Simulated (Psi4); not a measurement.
**Run report: HBr, property calculation**

- system: HBr
- method: PBE0/STO-3G, RKS (Psi4 1.11)

The geometry comes from this level: PBE0-D4/def2-TZVP.

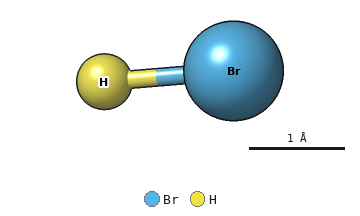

Fig. 1: The structure (ball-and-stick view, seen at a tilt). Bond lengths as drawn: Br–H 1.42 Å.

**The input (job.dat)**
```
memory 1600 mb

molecule {
  Br    -0.603220     0.217960    -0.305050
  H      0.603220    -0.217960     0.305050
  symmetry c1
}

set basis STO-3G
set puream true
set scf_type pk
set dft_radial_points 99
set dft_spherical_points 590

result, w = energy("pbe0", return_wfn=True)
oeprop(w, "DIPOLE", "QUADRUPOLE", "MULLIKEN_CHARGES", "LOWDIN_CHARGES", title="PBE0")
```

Machine: 1 thread of Intel Xeon @ 2.70GHz, 189 GiB of memory available, shared host.

Launched with:
```bash
psi4 -n 1 job.dat job.out
```

**The program's output**
```
Psi4 1.11 release

   => Loading Basis Set <=

    Name: STO-3G
    Role: ORBITAL
    Keyword: BASIS

         ---------------------------------------------------------
                                   SCF
                              RKS Reference
                        1 Threads,   1525 MiB Core
         ---------------------------------------------------------

  ==> Geometry <==

    Molecular point group: c1
    Full point group: C_inf_v

    Geometry (in Angstrom), charge = 0, multiplicity = 1:

       Center              X                  Y                   Z               Mass
    ------------   -----------------  -----------------  -----------------  -----------------
         BR          -0.000000000000     0.000000000000    -0.017911394410    78.918337600000
         H            0.000000000000    -0.000000000000     1.402562375147     1.007825032230

  Running in c1 symmetry.

  Rotational constants: A = ************  B =      8.39568  C =      8.39568 [cm^-1]
  Rotational constants: A = ************  B = 251696.19799  C = 251696.19799 [MHz]
  Nuclear repulsion =   13.038750007487819

  Charge       = 0
  Multiplicity = 1
  Electrons    = 36
  Nalpha       = 18
  Nbeta        = 18

  ==> Algorithm <==

  SCF Algorithm Type is PK.
  DIIS enabled.
  MOM disabled.
  Fractional occupation disabled.
  Guess Type is SAD.
  Energy threshold   = 1.00e-06
  Density threshold  = 1.00e-06
  Integral threshold = 1.00e-12

  ==> Primary Basis <==

  Basis Set: STO-3G
    Blend: STO-3G
    Number of shells: 9
    Number of basis functions: 19
    Number of Cartesian functions: 20
    Spherical Harmonics?: true
    Max angular momentum: 2

  ==> DFT Potential <==

   => LibXC <=

    Version 7.1.2

   => Composite Functional: PBE0 <=

    PBE0 Hyb-GGA Exchange-Correlation Functional

    Deriv               =              1
    GGA                 =           TRUE
    Meta                =          FALSE

    Exchange Hybrid     =           TRUE
    MP2 Hybrid          =          FALSE

   => Exchange Functionals <=

    0.7500   Perdew, Burke & Ernzerhof

   => Exact (HF) Exchange <=

    0.2500               HF

   => Correlation Functionals <=

    1.0000   Perdew, Burke & Ernzerhof

   => LibXC Density Thresholds  <==

    XC_HYB_GGA_XC_PBEH:  1.00E-15

   => Molecular Quadrature <=

    Radial Scheme          =       TREUTLER
    Pruning Scheme         =           NONE
    Nuclear Scheme         =       TREUTLER

    Blocking Scheme        =         OCTREE
    BS radius alpha        =              1
    Pruning alpha          =              1
    Radial Points          =             99
    Spherical Points       =            590
    Total Points           =         105740
    Total Blocks           =            843
    Max Points             =            256
    Max Functions          =             19
    Weights Tolerance      =       1.00E-15

  ==> Integral Setup <==

  Using in-core PK algorithm.
   Calculation information:
      Number of atoms:                   2
      Number of AO shells:               9
      Number of primitives:             27
      Number of atomic orbitals:        20
      Number of basis functions:        19

      Integral cutoff                 1.00e-12
      Number of threads:                 1

  Performing in-core PK
  Using 36290 doubles for integral storage.
  We computed 1035 shell quartets total.
  Whereas there are 1035 unique shell quartets.

  ==> DiskJK: Disk-Based J/K Matrices <==

    J tasked:                  Yes
    K tasked:                  Yes
    wK tasked:                  No
    Memory [MiB]:             1100
    Schwarz Cutoff:          1E-12

  Cached 100.0% of DFT collocation blocks in 0.043 [GiB].

  Minimum eigenvalue in the overlap matrix is 3.8108402938E-01.
  Reciprocal condition number of the overlap matrix is 2.2551223603E-01.
    Using symmetric orthogonalization.

  ==> Pre-Iterations <==

  SCF Guess: Superposition of Atomic Densities via on-the-fly atomic UHF (no occupation information).

   -------------------------
    Irrep   Nso     Nmo
   -------------------------
     A         19      19
   -------------------------
    Total      19      19
   -------------------------

  ==> Iterations <==

                        Total Energy        Delta E     RMS |[F,P]|

   @RKS iter SAD: -2545.31184741619745   -2.54531e+03   0.00000e+00
   @RKS iter   1: -2546.32525153775805   -1.01340e+00   1.04153e-02 ADIIS/DIIS
   @RKS iter   2: -2546.35477422638405   -2.95227e-02   4.90296e-03 ADIIS/DIIS
   @RKS iter   3: -2546.36419049467440   -9.41627e-03   3.90650e-04 ADIIS/DIIS
   @RKS iter   4: -2546.36425085659675   -6.03619e-05   2.25905e-06 DIIS
   @RKS iter   5: -2546.36425085847941   -1.88265e-09   3.80384e-08 DIIS
  Energy and wave function converged.

  ==> Post-Iterations <==

   Electrons on quadrature grid:
      Ntotal   =   35.9999999953 ; deviation = -4.694e-09

    Orbital Energies [Eh]
    ---------------------

    Doubly Occupied:

       1A   -477.697383     2A    -60.554140     3A    -55.682906
       4A    -55.677757     5A    -55.677757     6A     -8.041438
       7A     -5.995758     8A     -5.974012     9A     -5.974012
      10A     -1.675325    11A     -1.667992    12A     -1.667992
      13A     -1.652934    14A     -1.652934    15A     -0.686545
      16A     -0.368703    17A     -0.208639    18A     -0.208639

    Virtual:

      19A      0.204605

    Final Occupation by Irrep:
              A
    DOCC [    18 ]
    NA   [    18 ]
    NB   [    18 ]

  @RKS Final Energy: -2546.36425085847941

   => Energetics <=

    Nuclear Repulsion Energy =             13.0387500074878186
    One-Electron Energy =               -3588.2140642962458514
    Two-Electron Energy =                1098.1773147587159656
    DFT Exchange-Correlation Energy =     -69.3662513284375848
    Empirical Dispersion Energy =           0.0000000000000000
    VV10 Nonlocal Energy =                  0.0000000000000000
    Total Energy =                      -2546.3642508584794086

Computation Completed

Properties will be evaluated at   0.000000,   0.000000,   0.000000 [a0]

Properties computed using the SCF density matrix

 Multipole Moments:

 ------------------------------------------------------------------------------------
     Multipole            Electronic (a.u.)      Nuclear  (a.u.)        Total (a.u.)
 ------------------------------------------------------------------------------------

 L = 1.  Multiply by 2.5417464519 to convert [e a0] to [Debye]
 Dipole X            :         -0.0000000            0.0000000           -0.0000000
 Dipole Y            :         -0.0000000           -0.0000000           -0.0000000
 Dipole Z            :         -0.9590418            1.4657917            0.5067499
 Magnitude           :                                                    0.5067499

 ------------------------------------------------------------------------------------

	total time  =          1 seconds =       0.02 minutes

Properties will be evaluated at   0.000000,   0.000000,   0.000000 [a0]

Properties computed using the PBE0 density matrix

 Multipole Moments:

 ------------------------------------------------------------------------------------
     Multipole            Electronic (a.u.)      Nuclear  (a.u.)        Total (a.u.)
 ------------------------------------------------------------------------------------

 L = 1.  Multiply by 2.5417464519 to convert [e a0] to [Debye]
 Dipole X            :         -0.0000000            0.0000000           -0.0000000
 Dipole Y            :         -0.0000000           -0.0000000           -0.0000000
 Dipole Z            :         -0.9590418            1.4657917            0.5067499
 Magnitude           :                                                    0.5067499

 L = 2.  Multiply by 1.3450342976 to convert [e a0^2] to [Debye ang]
 Quadrupole XX       :        -12.9540413            0.0000000          -12.9540413
 Quadrupole XY       :          0.0000000           -0.0000000            0.0000000
 Quadrupole XZ       :          0.0000000            0.0000000            0.0000000
 Quadrupole YY       :        -12.9540413            0.0000000          -12.9540413
 Quadrupole YZ       :         -0.0000000           -0.0000000           -0.0000000
 Quadrupole ZZ       :        -18.0641188            7.0650298          -10.9990889
 Traceless XX        :          1.7033592           -2.3550099           -0.6516508
 Traceless YY        :          1.7033592           -2.3550099           -0.6516508
 Traceless ZZ        :         -3.4067183            4.7100199            1.3033016

 ------------------------------------------------------------------------------------
  Mulliken Charges: (a.u.)
   Center  Symbol    Alpha    Beta     Spin     Total
       1    BR    17.52656 17.52656  0.00000 -0.05311
       2     H     0.47344  0.47344  0.00000  0.05311

   Total alpha = 18.00000, Total beta = 18.00000, Total charge = -0.00000

  Lowdin Charges: (a.u.)
   Center  Symbol    Alpha    Beta     Spin     Total
       1    BR    17.50924 17.50924  0.00000 -0.01849
       2     H     0.49076  0.49076  0.00000  0.01849

  Total alpha = 18.00000, Total beta = 18.00000, Total charge = -0.00000

    Psi4 run time: 0:00:01.80
```

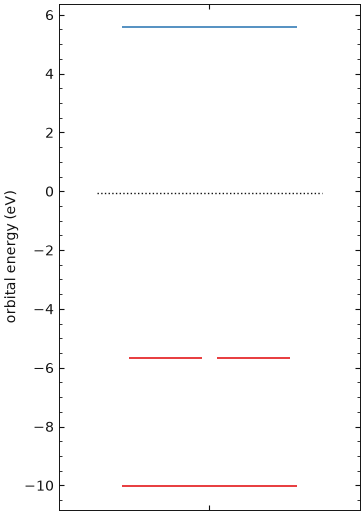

Fig. 2: Orbital energies near the frontier; the dotted line parts filled from empty levels, and levels within 0.02 eV of each other stand side by side. Highest filled −5.68 eV, lowest empty 5.57 eV, 11.25 eV apart.

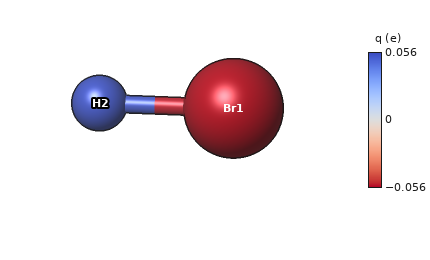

Fig. 3: Mulliken charges, as the colour of each atom (ball-and-stick view, seen at a tilt; atoms are numbered from 1 in the order of the input). By element: Br −0.05 and H +0.05 e.

**Results in brief**

```json
{"quantity": "outcome", "value": "converged"}
{"quantity": "total energy", "value": "−2546.364251 hartree"}
{"quantity": "basis functions", "value": "19"}
{"quantity": "HOMO", "value": "−5.68 eV"}
{"quantity": "LUMO", "value": "5.57 eV"}
{"quantity": "dipole moment", "value": "1.29 D"}
{"quantity": "wall time", "value": "3.6 s"}
{"quantity": "peak memory", "value": "0.25 GiB"}
```
